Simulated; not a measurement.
# RbRuF6: a trial structure relaxed, part 2 of 4

Aim: relax RbRuF6 from this start, MgCrF6 type (R-3, No. 148), and see where it ends.

DFT PBE, scalar-relativistic, plane waves, PAW.

**3. Coarse relaxation**

Input file input.yaml:

```yaml
crystal:
  lattice:
    - [2.8197670999, 1.6279932942, 4.8530327082]
    - [-2.8197670999, 1.6279932942, 4.8530327082]
    - [0.0, -3.2559865884, 4.8530327082]
  atoms:
    - { symbol: Rb, position: [0.5, 0.5, 0.5] }
    - { symbol: Ru, position: [0.0, 0.0, 0.0], spin: 1.96 }
    - { symbol: F, position: [0.345, 0.755, 0.14], spin: 0.12 }
    - { symbol: F, position: [0.755, 0.14, 0.345], spin: 0.12 }
    - { symbol: F, position: [0.14, 0.345, 0.755], spin: 0.12 }
    - { symbol: F, position: [0.655, 0.245, 0.86], spin: 0.12 }
    - { symbol: F, position: [0.245, 0.86, 0.655], spin: 0.12 }
    - { symbol: F, position: [0.86, 0.655, 0.245], spin: 0.12 }
basis:
  ecutwfc: 420
kpoints:
  mp_grid: { grid: [6, 6, 6] }
hamiltonian:
  xc: pbe
scf:
  occupations: { method: gaussian, width: 0.1 }
  lower_state_search: "off"
output:
  forces: true
  stress: true
  eigenvalues: true
  populations: true
magnetization:
  spin_polarized: true
relax:
  adjacent_minimum: "off"
  f_tol: 0.04
  max_steps: 70
  cell: { stress_tol: 0.4 }
```

The run is started by

```
$ dft run input.yaml --threads 1 --pin off --max-ram 2560MiB --backend cpu --events-out ev --progress --plain --runs-dir out
```

Log:

```text
Warning: RAYON_NUM_THREADS=1 ignored (pool sized by the plan → 1); use --threads N
Engine: dft, aarch64-unknown-linux-gnu
Pseudopotentials: kind: paw
Pseudopotential: Rb, paw, valence charge 9, recommended cutoff 420 eV (normal), Rb.paw
Pseudopotential: Ru, paw, valence charge 16, recommended cutoff 420 eV (normal), Ru.paw
Pseudopotential: F, paw, valence charge 7, recommended cutoff 420 eV (normal), F.paw
Functional definition: PBE
  parameter kappa = 0.804
  parameter beta = 0.06672455060314922
  exchange = pbe_x(kappa = kappa, mu = beta*pi^2/3)
  correlation = pbe_c(beta = beta)
Crystal: 8 atoms, lattice volume = 133.669 Å³
Basis set: ecut = 420 eV, 2633 PW (Γ), exchange–correlation on 80×80×80 points (8 copies of the dense FFT grid, shifted against one another)
Bands: 43, of which v1, the nominal top of the filled ones, is band 34 counted from 1 (33 counted from 0)
Symmetry: 6 space group operations
Space group: R-3 (ITA 148), of the structure as read, at distance tolerance 5.1e-5 Å
Magnetic group: BNS 148.17 (UNI 1247), of the structure as read, at distance tolerance 5.1e-5 Å
k-points: 40 of 216
Non-local potential: Rb, projectors of the file, l = 0: 3, l = 1: 2, l = 2: 2
Non-local potential: Ru, projectors of the file, l = 0: 3, l = 1: 2, l = 2: 2, l = 3: 1
Non-local potential: F, projectors of the file, l = 0: 2, l = 1: 2, l = 2: 1
PAW form: soft (Blöchl's): semilocal exchange-correlation on the pseudo side does not see the compensation charge
PAW one-centre angular grid: Rb, 110 points (default); XC on 64 Gauss nodes
PAW one-centre angular grid: Ru, 590 points (default); XC on 64 Gauss nodes
PAW one-centre angular grid: F, 110 points (default); XC on 64 Gauss nodes
Initial density: superposition of atomic densities (chi_scale 0.1, normalization cell, long waves kept (reshape's long-wave potential 0.00 eV rms))
Starting moments: Σ|m| = 2.68 μB on 7 of 8 sites
Initial wavefunctions: pseudopotential atomic-orbital guess
Functional: x = pbe(κ = 0.804, μ = 0.2195149727645171), c = pbe(β = 0.06672455060314922)
SCF iter   1: F=—  HF=-13994.115929 eV  |F-HF|=—  |Δ(HF+E_count)|=         —  Δρ=4.82e-2 (↑4.82e-2 ↓4.08e-2)  dr2=8.75e0  dr2_m=4.13e-1  M=3.000 μB ∫|m|=3.054 μB  β_m=1.00  ethr=3.10e-3  ⟨swp⟩=6.6  Hψ=14593  notcnv=0  defer=40
preconditioner: auto → Resta (q_TF=auto, 2.432 Å⁻¹)  ε∞=3.8  [insulator: Δε(μ)=0.503 eV  Ē_g=14.807 eV  σ=0.100 eV  W_gap=1.00  n_scr=26 (ndim 8)  ℏωp=24.7 eV  f_vac=0.212  D(μ)=0.00/eV (n_scr^D=0)  ε∞_Penn≈3.8]
spin=Collinear: Resta preconditioning applied to the charge; magnetization (m = ρ↑ − ρ↓) channel mixes plain (no charge-response kernel on spin).
SCF iter   2: F=—  HF=-13992.520775 eV  |F-HF|=—  |Δ(HF+E_count)|=    1.60e0  Δρ=2.38e-2 (↑2.37e-2 ↓2.38e-2)  dr2=4.68e0  dr2_m=5.21e-2  M=3.000 μB ∫|m|=3.106 μB  β_m=0.30  ethr=3.10e-3  ⟨swp⟩=2.7  Hψ=6415  notcnv=0  defer=326
SCF iter   3: F=—  HF=-13991.470772 eV  |F-HF|=—  |Δ(HF+E_count)|=    1.05e0  Δρ=1.51e-2 (↑1.51e-2 ↓1.41e-2)  dr2=1.36e0  dr2_m=4.50e-3  M=3.000 μB ∫|m|=3.105 μB  β_m=1.00  ethr=3.10e-3  ⟨swp⟩=2.9  Hψ=5853  notcnv=0  defer=333
SCF iter   4: F=—  HF=-13991.019790 eV  |F-HF|=—  |Δ(HF+E_count)|=   4.51e-1  Δρ=6.82e-3 (↑6.82e-3 ↓6.42e-3)  dr2=2.31e-1  dr2_m=1.71e-3  M=3.000 μB ∫|m|=3.107 μB  β_m=0.30  ethr=2.04e-3  ⟨swp⟩=3.0  Hψ=6498  notcnv=0  defer=365
SCF iter   5: F=—  HF=-13991.030747 eV  |F-HF|=—  |Δ(HF+E_count)|=   1.10e-2  Δρ=6.91e-3 (↑3.63e-3 ↓6.91e-3)  dr2=2.51e-1  dr2_m=9.20e-3  M=3.000 μB ∫|m|=3.111 μB  β_m=0.30  ethr=3.44e-4  ⟨swp⟩=2.2  Hψ=6139  notcnv=0  defer=366
SCF iter   6: F=—  HF=-13991.016528 eV  |F-HF|=—  |Δ(HF+E_count)|=   1.42e-2  Δρ=3.23e-3 (↑3.23e-3 ↓3.20e-3)  dr2=6.78e-2  dr2_m=1.04e-3  M=3.000 μB ∫|m|=3.107 μB  β_m=0.30  ethr=3.44e-4  ⟨swp⟩=2.4  Hψ=5095  notcnv=0  defer=366
SCF iter   7: F=—  HF=-13991.012356 eV  |F-HF|=—  |Δ(HF+E_count)|=   4.17e-3  Δρ=1.37e-3 (↑1.37e-3 ↓9.08e-4)  dr2=2.81e-3  dr2_m=9.02e-4  M=3.000 μB ∫|m|=3.109 μB  β_m=0.30  ethr=1.01e-4  ⟨swp⟩=2.3  Hψ=6510  notcnv=0  defer=365
SCF iter   8: F=—  HF=-13991.013944 eV  |F-HF|=—  |Δ(HF+E_count)|=   1.59e-3  Δρ=8.86e-4 (↑8.86e-4 ↓7.31e-4)  dr2=7.01e-4  dr2_m=6.39e-4  M=3.000 μB ∫|m|=3.110 μB  β_m=0.30  ethr=4.19e-6  ⟨swp⟩=2.0  Hψ=5506  notcnv=0  defer=365
SCF iter   9: F=—  HF=-13991.015533 eV  |F-HF|=—  |Δ(HF+E_count)|=   1.59e-3  Δρ=9.44e-4 (↑5.19e-4 ↓9.44e-4)  dr2=1.31e-3  dr2_m=5.59e-4  M=3.000 μB ∫|m|=3.111 μB  β_m=0.30  ethr=1.05e-6  ⟨swp⟩=2.0  Hψ=5640  notcnv=0  defer=365
SCF iter  10: F=—  HF=-13991.015839 eV  |F-HF|=—  |Δ(HF+E_count)|=   3.06e-4  Δρ=4.83e-4 (↑4.34e-4 ↓4.83e-4)  dr2=1.47e-5  dr2_m=2.52e-4  M=3.000 μB ∫|m|=3.111 μB  β_m=0.30  ethr=1.05e-6  ⟨swp⟩=2.3  Hψ=5023  notcnv=0  defer=365
SCF iter  11: F=—  HF=-13991.016099 eV  |F-HF|=—  |Δ(HF+E_count)|=   2.60e-4  Δρ=3.71e-4 (↑3.71e-4 ↓3.17e-4)  dr2=1.28e-5  dr2_m=1.43e-4  M=3.000 μB ∫|m|=3.111 μB  β_m=0.30  ethr=2.19e-8  ⟨swp⟩=2.0  Hψ=5757  notcnv=0  defer=365
Mixer restart at iter 11: flushing history
spin-set hold released at iteration 11 (site moments contracting): the magnetisation degrees of freedom join the quasi-Newton model from the next iteration; the mixer history was flushed
SCF iter  12: F=—  HF=-13991.016225 eV  |F-HF|=—  |Δ(HF+E_count)|=   1.26e-4  Δρ=3.11e-4 (↑2.56e-4 ↓3.11e-4)  dr2=1.16e-5  dr2_m=9.74e-5  M=3.000 μB ∫|m|=3.112 μB  β_m=0.65  ethr=1.91e-8  ⟨swp⟩=2.5  Hψ=5447  notcnv=0  defer=365
SCF iter  13: F=—  HF=-13991.016375 eV  |F-HF|=—  |Δ(HF+E_count)|=   1.50e-4  Δρ=2.10e-4 (↑2.10e-4 ↓9.78e-5)  dr2=1.19e-4  dr2_m=1.02e-5  M=3.000 μB ∫|m|=3.112 μB  β_m=0.63  ethr=1.73e-8  ⟨swp⟩=2.5  Hψ=5795  notcnv=0  defer=365
SCF iter  14: F=—  HF=-13991.016378 eV  |F-HF|=—  |Δ(HF+E_count)|=   2.36e-6  Δρ=3.02e-5 (↑2.96e-5 ↓3.02e-5)  dr2=1.05e-6  dr2_m=7.93e-7  M=3.000 μB ∫|m|=3.113 μB  β_m=0.81  ethr=1.73e-8  ⟨swp⟩=2.0  Hψ=5755  notcnv=0  defer=365
iter 15 did not close the SCF: its close was put off for a magnetic moment that had not settled (scf_convergence_deferred on its scf_iter line)
SCF iter  15: F=-13991.016378 eV  HF=-13991.016378 eV  |F-HF|=3.64e-8  |Δ(HF+E_count)|=   8.56e-7  Δρ=7.81e-6 (↑7.81e-6 ↓3.98e-6)  dr2=6.44e-8  dr2_m=2.04e-8  M=3.000 μB ∫|m|=3.113 μB  β_m=0.79  ethr=1.49e-10  ⟨swp⟩=10.8  Hψ=19567  notcnv=0
SCF iter  16: F=-13991.016378 eV  HF=-13991.016378 eV  |F-HF|=3.36e-9  |Δ(HF+E_count)|=  3.38e-10  Δρ=2.76e-6 (↑1.23e-6 ↓2.76e-6)  dr2=7.54e-9  dr2_m=2.23e-9  M=3.000 μB ∫|m|=3.113 μB  ethr=9.61e-11  ⟨swp⟩=2.0  Hψ=11700  notcnv=0
SCF 1 converged in 16 iterations: F = -13991.016378 eV  dr2 = 7.54e-9
relax step   1: F+E_penalty+E_count = -13991.01637847 eV  Δ(F+E_penalty+E_count) = +0.000e0 eV  max|allowed force component| = 4.365e0 eV/Å  Δτ_max = 0.0000 Å  P = +5.910 GPa  Ω = 133.669 Å³  (16 SCF iters, dr2 threshold 1.00e-7 eV, accepted)
[... from here on, the SCF cycles and remarks between the steps are left out ...]
relax step   2: F+E_penalty+E_count = -13995.51718198 eV  Δ(F+E_penalty+E_count) = -4.501e0 eV  max|allowed force component| = 1.522e0 eV/Å  Δτ_max = 0.1924 Å  P = +3.349 GPa  Ω = 143.782 Å³  energy of the carried Pulay correction = -3.341e-2 eV  (9 SCF iters, dr2 threshold 8.00e-7 eV, accepted)
relax step   3: F+E_penalty+E_count = -13996.19469745 eV  Δ(F+E_penalty+E_count) = -6.775e-1 eV  max|allowed force component| = 5.626e-1 eV/Å  Δτ_max = 0.1170 Å  P = +4.960 GPa  Ω = 156.082 Å³  energy of the carried Pulay correction = -7.092e-2 eV  (9 SCF iters, dr2 threshold 8.00e-7 eV, accepted)
relax step   4: F+E_penalty+E_count = -13996.47406857 eV  Δ(F+E_penalty+E_count) = -2.794e-1 eV  max|allowed force component| = 1.933e-1 eV/Å  Δτ_max = 0.1729 Å  P = +0.722 GPa  Ω = 157.732 Å³  energy of the carried Pulay correction = -7.571e-2 eV  (7 SCF iters, dr2 threshold 8.00e-7 eV, accepted)
relax step   5: F+E_penalty+E_count = -13996.59587266 eV  Δ(F+E_penalty+E_count) = -1.218e-1 eV  max|allowed force component| = 4.785e-1 eV/Å  Δτ_max = 0.1955 Å  P = -2.307 GPa  Ω = 153.499 Å³  energy of the carried Pulay correction = -6.331e-2 eV  (7 SCF iters, dr2 threshold 8.00e-7 eV, accepted)
relax step   6: F+E_penalty+E_count = -13996.66720131 eV  Δ(F+E_penalty+E_count) = -7.133e-2 eV  max|allowed force component| = 2.948e-1 eV/Å  Δτ_max = 0.0786 Å  P = -1.127 GPa  Ω = 149.459 Å³  energy of the carried Pulay correction = -5.112e-2 eV  (7 SCF iters, dr2 threshold 8.00e-7 eV, accepted)
relax step   7: F+E_penalty+E_count = -13996.70233439 eV  Δ(F+E_penalty+E_count) = -3.513e-2 eV  max|allowed force component| = 1.357e-1 eV/Å  Δτ_max = 0.1329 Å  P = -1.108 GPa  Ω = 149.510 Å³  energy of the carried Pulay correction = -5.128e-2 eV  (7 SCF iters, dr2 threshold 8.00e-7 eV, accepted)
relax step   8: F+E_penalty+E_count = -13996.71946729 eV  Δ(F+E_penalty+E_count) = -1.713e-2 eV  max|allowed force component| = 3.176e-2 eV/Å  Δτ_max = 0.0143 Å  P = -0.129 GPa  Ω = 147.384 Å³  energy of the carried Pulay correction = -4.473e-2 eV  (6 SCF iters, dr2 threshold 8.00e-7 eV, accepted)
relax step   9: F+E_penalty+E_count = -13996.72830775 eV  Δ(F+E_penalty+E_count) = -8.840e-3 eV  max|allowed force component| = 1.601e-1 eV/Å  Δτ_max = 0.0692 Å  P = -0.485 GPa  Ω = 143.913 Å³  energy of the carried Pulay correction = -3.383e-2 eV  (8 SCF iters, rejected (line search))
relax step  10: F+E_penalty+E_count = -13996.72873380 eV  Δ(F+E_penalty+E_count) = -9.267e-3 eV  max|allowed force component| = 8.665e-3 eV/Å  Δτ_max = 0.0338 Å  P = +0.037 GPa  Ω = 145.516 Å³  energy of the carried Pulay correction = -3.890e-2 eV  (8 SCF iters, accepted)
relax step  11: F+E_penalty+E_count = -13996.80214414 eV  Δ(F+E_penalty+E_count) = -7.341e-2 eV  max|allowed force component| = 8.701e-3 eV/Å  Δτ_max = 0.0000 Å  P = +0.977 GPa  Ω = 145.516 Å³  stress off target by 1.37e0 GPa  SCF on the basis re-selected at this cell (its energy is not comparable with the rows above)  (6 SCF iters)
relax step  12: F+E_penalty+E_count = -13996.80676571 eV  Δ(F+E_penalty+E_count) = -4.622e-3 eV  max|allowed force component| = 3.061e-2 eV/Å  Δτ_max = 0.0577 Å  P = +0.594 GPa  Ω = 151.338 Å³  energy of the carried Pulay correction = -2.255e-2 eV  (7 SCF iters, dr2 threshold 8.00e-7 eV, accepted)
relax step  13: F+E_penalty+E_count = -13996.77328077 eV  Δ(F+E_penalty+E_count) = +3.348e-2 eV  max|allowed force component| = 6.194e-2 eV/Å  Δτ_max = 0.0926 Å  P = -0.249 GPa  Ω = 159.591 Å³  energy of the carried Pulay correction = -7.022e-2 eV  (7 SCF iters, dr2 threshold 8.00e-7 eV, accepted)
relax step  14: F+E_penalty+E_count = -13996.76584463 eV  Δ(F+E_penalty+E_count) = +7.436e-3 eV  max|allowed force component| = 2.151e-2 eV/Å  Δτ_max = 0.0157 Å  P = -0.118 GPa  Ω = 160.755 Å³  energy of the carried Pulay correction = -7.877e-2 eV  (6 SCF iters, dr2 threshold 2.40e-7 eV, accepted)
relax step  15: F+E_penalty+E_count = -13996.85698021 eV  Δ(F+E_penalty+E_count) = -9.114e-2 eV  max|allowed force component| = 1.762e-2 eV/Å  Δτ_max = 0.0000 Å  P = +0.183 GPa  Ω = 160.755 Å³  stress off target by 3.22e-1 GPa  SCF on the basis re-selected at this cell (its energy is not comparable with the rows above)  (6 SCF iters)
basis re-selected at this cell: Δ(F+E_penalty+E_count) = -9.114e-2 eV, ΔP = +0.301 GPa vs the last step (what re-selecting the basis moved, of the pressure what is left beyond the Pulay correction that the steps carried, after the strain that the cell walked since its last selection, with what the two solves' SCF thresholds leave and, on support functions, any second-order correction that the steps lacked; it is no measure of the basis error at this ecutwfc). This SCF's stress stands 3.22e-1 GPa from its target on what of the cell is left free (relax.cell.stress_tol is 4.00e-1 GPa) and its largest allowed force component is 1.76e-2 eV/Å (relax.f_tol is 4.00e-2 eV/Å): within both
SCF converged after 6 iterations
Magnetization: 3.0000 μB (35.0000 up, 32.0000 down)
Absolute magnetization: 3.0889 μB (∫|ρ↑−ρ↓|, with the PAW one-centre terms)
Spin contamination: 0.0066 ħ² per cell (⟨S²⟩ above its minimum at these occupations)
Per-site moments (μB) at R_I (Å): [(0.002847469674362921, 1.194614312440911), (1.5650720483943916, 0.7778414115758339), (0.12710539666269544, 0.7778414115758341), (0.12710539666269546, 0.7778414115758342), (0.12710539666269569, 0.7778414115758339), (0.12710539666269557, 0.7778414115758356), (0.12710539666269555, 0.7778414115758356), (0.1271053966626957, 0.7778414115758354)]
Free energy (F): -13996.856980 eV
Harris-Foulkes:  -13996.856980 eV  (|F-HF|=1.64e-9)
Internal energy: -13996.856980 eV  (E = F + TS)
E sigma→0 (E₀):  -13996.856980 eV
Fermi energy:    1.072248 eV
--- Per-component energies (eV) ---
  E_band       = -861.026408
  E_kinetic    = 1927.740547
  E_local      = -8671.879833  (includes V_loc(G=0)·N_el)
  E_nonlocal   = 954.676890
  E_hartree    = 3279.666048
  E_xc         = -793.954315
  E_vxc        = -981.567590  (∫ρ·V_xc dr)
  E_paw        = -7278.121532  (= ΣΔE_a)
  E_vpaw       = -649.343371  (= ΣTr[D̂ρ^β])
  E_aug_tail   = 0.011713  (compensation charges beyond the density's cutoff)
  E_ewald      = -3414.996499
  E_smearing   = -0.000000  (= −TS)
  E_closure    = 0.000000  (closes the sum)
  Σ components = -13996.856980   (vs F -13996.856980, Δ=0.00e0)
--- Forces (eV/Å), atoms counted from 1 ---
  atom   1  Rb     0.00000000     0.00000000    -0.00000000
  atom   2  Ru     0.00000000     0.00000000     0.00000000
  atom   3  F     -0.01653942    -0.00659170    -0.00871194
  atom   4  F      0.00256112     0.01761941    -0.00871194
  atom   5  F      0.01397829    -0.01102770    -0.00871194
  atom   6  F      0.01653942     0.00659170     0.00871194
  atom   7  F     -0.00256112    -0.01761941     0.00871194
  atom   8  F     -0.01397829     0.01102770     0.00871194
  max |Σ_I F_I| component: 1.73e-18 eV/Å
--- Stress (GPa, compression-positive) ---
        0.113003       0.000000      -0.000000
       -0.000000       0.113003      -0.000000
       -0.000000      -0.000000       0.322448
  P = ⅓ Tr σ = 0.1828 GPa (1.828 kbar)
--- Band table (eV; the first three rows and the last of 80) ---
  k-point 0 ↑: bands = ["-74.6367", "-44.6047", "-44.6047", "-44.6010", "-23.1467", "-21.6772", "-21.4482", "-21.4482", "-21.0880", "-21.0732", "-21.0732", "-7.2700", "-7.2700", "-7.2617", "-5.6641", "-5.6641", "-4.9145", "-4.8992", "-4.8992", "-4.3324", "-3.1340", "-3.0387", "-3.0387", "-2.1580", "-2.0759", "-2.0759", "-2.0132", "-2.0110", "-2.0110", "-1.7012", "-1.6609", "-1.6609", "0.1883", "0.2267", "0.2267", "4.0536", "4.0536", "6.4582", "9.9125", "10.3521", "10.3521", "11.7526", "11.7526"]
[... 3 lines left out ...]
--- Relaxed structure (13 steps of the walk, 12 accepted, 2 SCFs on fresh bases) ---
  F+E_penalty+E_count = -13996.85698021 eV   max|allowed force component| = 1.762e-2 eV/Å   (the final SCF, on the basis selected at the relaxed cell)
  cell:  # Å, volume = 160.7547 Å³
    - [2.955962000338135, 1.7066254566095267, 5.310988067846407]
    - [-2.955962000338135, 1.7066254566095267, 5.310988067846407]
    - [4.926363272166055e-19, -3.4132509132190543, 5.310988067846407]
  atoms:
    - { symbol: Rb, position: [0.5, 0.5, 0.5] }
    - { symbol: Ru, position: [-5.917147589818474e-19, 6.19362795308771e-20, 1.0212741941692861e-18] }
    - { symbol: F, position: [0.3503170140255195, 0.8370257674647621, 0.017756100838221267] }
    - { symbol: F, position: [0.8370257674647622, 0.017756100838221323, 0.3503170140255194] }
    - { symbol: F, position: [0.017756100838221323, 0.3503170140255194, 0.8370257674647623] }
    - { symbol: F, position: [0.64968298597448, 0.16297423253523735, 0.9822438991617783] }
    - { symbol: F, position: [0.16297423253523752, 0.9822438991617783, 0.6496829859744802] }
    - { symbol: F, position: [0.9822438991617783, 0.6496829859744803, 0.1629742325352374] }
--- Löwdin populations: 8 sites ---
  site symbol       q [e]    m [muB]
     0     Rb      8.1395     0.0030
     1     Ru     14.0261     1.9785
     2      F      7.4284     0.1585
     3      F      7.4284     0.1585
     4      F      7.4284     0.1585
     5      F      7.4284     0.1585
     6      F      7.4284     0.1585
     7      F      7.4284     0.1585
  spilling = 0.003939 (of n_electrons = 67.000000)
```

Wall time 14 min (1 thread of Arm Neoverse N1, shared host); peak memory 0.69 GiB.

Relaxation path:

```csv
step,energy from step 1 (eV/cell),largest force component (eV/Å),pressure (GPa),volume (Å³)
1,0.0000,4.3652,5.91,133.67
2,-4.5008,1.5219,3.35,143.78
3,-5.1783,0.5626,4.96,156.08
4,-5.4577,0.1933,0.72,157.73
5,-5.5795,0.4785,-2.31,153.50
6,-5.6508,0.2948,-1.13,149.46
7,-5.6860,0.1357,-1.11,149.51
8,-5.7031,0.0318,-0.13,147.38
9,-5.7119,0.1601,-0.49,143.91
10,-5.7124,0.0087,0.04,145.52
11,-5.7858,0.0087,0.98,145.52
12,-5.7904,0.0306,0.59,151.34
13,-5.7569,0.0619,-0.25,159.59
14,-5.7495,0.0215,-0.12,160.75
15,-5.8406,0.0176,0.18,160.75
```

Step 1 is the start. Steps 11, 15 each repeat the geometry before them on a plane-wave basis chosen anew, so the energy can jump there without any move. Step 9 was tried and not accepted. The walk judges its steps with a correction for the finite basis (Pulay term) that this column leaves out, so accepted steps can climb here and lower ones be refused.

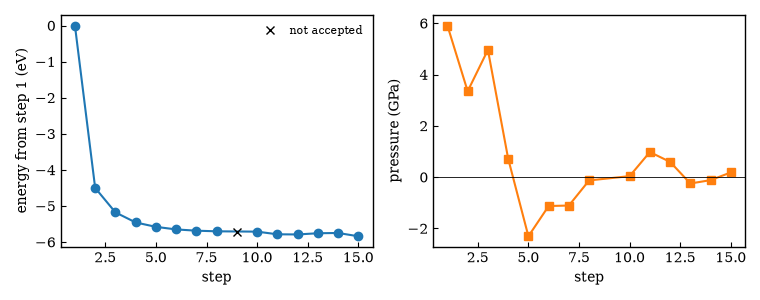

Energy and pressure along the relaxation.

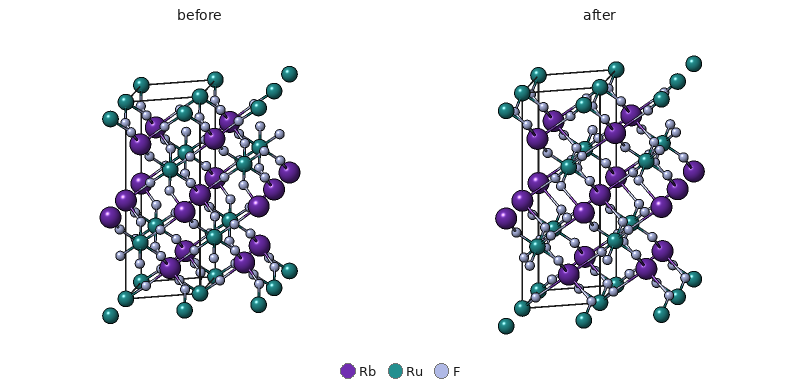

Before and after, at one scale.

Lengths and angles in the start's conventional setting:

|  | before | after | change |
| --- | --- | --- | --- |
| a (Å) | 5.640 | 5.912 | +4.8 % |
| b (Å) | 5.640 | 5.912 | +4.8 % |
| c (Å) | 14.559 | 15.933 | +9.4 % |
| volume (Å³/atom) | 16.71 | 20.09 | +20.3 % |
| shortest distance (Å) | 2.052 | 1.886 | -8.1 % |
| space group (0.01 Å) | R-3 | R-3 | same |

Forces and stress were held to the start's 6 operations: a distortion of lower symmetry was not tested.

Site by site:

| atom | moment in the atom's sphere (μB) | Löwdin electrons |
| --- | --- | --- |
| Rb1 | 0.00 | 8.14 |
| Ru2 | 1.57 | 14.03 |
| F3 | 0.13 | 7.43 |
| F4 | 0.13 | 7.43 |
| F5 | 0.13 | 7.43 |
| F6 | 0.13 | 7.43 |
| F7 | 0.13 | 7.43 |
| F8 | 0.13 | 7.43 |

The Löwdin counts miss 0.26 of the 67 electrons, which the atomic orbitals do not span, so they are no charges.

(Continued in part 3 of 4.)
